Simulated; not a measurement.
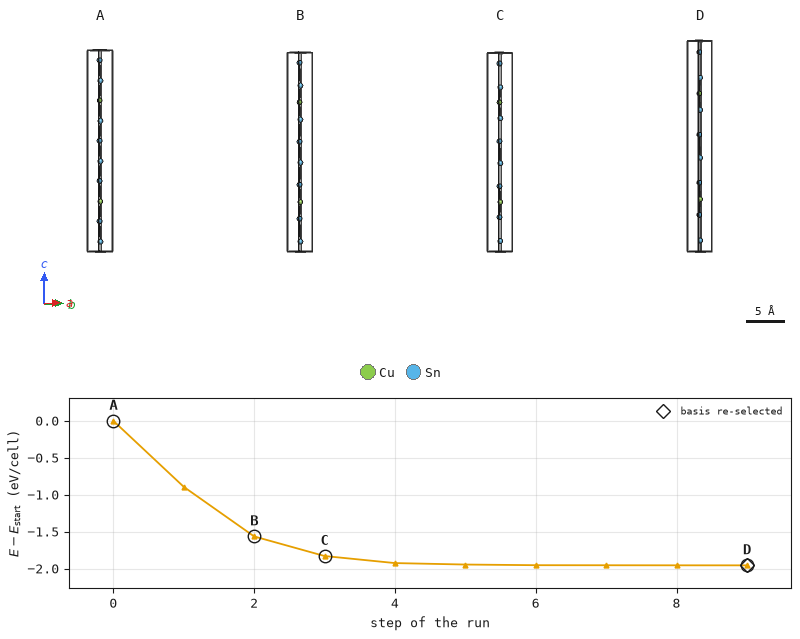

Frames of a relaxation of a crystal of CuSn$_{4}$ (a generated structure, set up in P6_3/mmc) (coarse preliminary run), marked on the history of the run. A ball-and-stick model of the cell of the calculation, seen from a free direction.

Computed with an electronic-structure code, DFT PBE, scalar-relativistic, plane waves, PAW. (plane-wave cutoff 420 eV; k-point mesh 6 × 6 × 1; occupations gaussian; smearing width 0.1 eV; no spin polarisation; cell and atoms relaxed; force threshold 0.04 eV/Å; at most 70 steps)

Q: Describe the path.

A: After 8 accepted moves (9 points after the start) the energy has fallen by 1.955 eV per cell of the calculation. Largest force component: 1.3 eV/Å at the start, 0.0013 eV/Å at the end. Pressure: 1.03 GPa at the start and 0.02 GPa at the end. The SCF was repeated once at an unchanged geometry on a basis and grid sized afresh for the cell, which shifted the energy by 0.4 meV per cell of the calculation at most. The largest moves relative to the cell, 0.65 Å, are those of Sn atoms. Cu stays in place. The drawn cell changes as follows: a = b 3.296 → 3.228 Å (−2.0 %), c 26.593 → 27.829 Å (+4.6 %); the volume changes by +0.4 %. Some distances before and after: Sn–Sn 3.270 → 3.810 Å, Cu–Sn 3.270 → 2.832 Å, Sn–Sn 3.270 → 3.536 Å, Cu–Cu 3.296 → 3.228 Å. Among the angles between lasting bonds that change: Sn–Cu–Sn 108.8° → 97.7°, Sn–Cu–Sn 60.5° → 69.5°, Sn–Cu–Sn 146.2° → 141.6°. The space group stays P6_3/mmc (No. 194). From step 0 to 2: Sn atoms move most (0.39 Å), volume −1.5 %, energy −1.564 eV per cell of the calculation. From step 2 to 3: Sn atoms move most (0.19 Å), volume −1.1 %, energy −0.265 eV per cell of the calculation. From step 3 to 9: Sn atoms move most (0.04 Å), volume +3.0 %, energy −0.126 eV per cell of the calculation.

```csv
step,"E − E(0), meV/atom","largest force component, eV/Å","pressure, GPa","volume, Å³/atom",note
0,0.00,1.3413,1.03,25.012,
1,-89.29,0.9464,-1.00,25.376,
2,-156.40,0.5556,-0.05,24.649,
3,-182.92,0.1011,1.45,24.381,
4,-192.47,0.1636,-0.08,25.217,
5,-194.45,0.0584,-0.50,25.263,
6,-195.33,0.0442,-0.01,25.074,
7,-195.41,0.0406,0.14,25.076,
8,-195.50,0.0016,0.03,25.117,
9,-195.54,0.0013,0.02,25.117,"same geometry, new basis"
```

Cost: the PBE cell relaxation behind this (10 atoms in its input) took 1.9 min of wall time on one thread of Arm Neoverse V2, with a peak memory of 0.57 GiB. Command: `dft run input.yaml --threads 1 --pin off --max-ram 2560MiB --backend cpu --events-out ev --progress --plain --runs-dir out`. The host was shared, so the time is rough. The program was a development build.
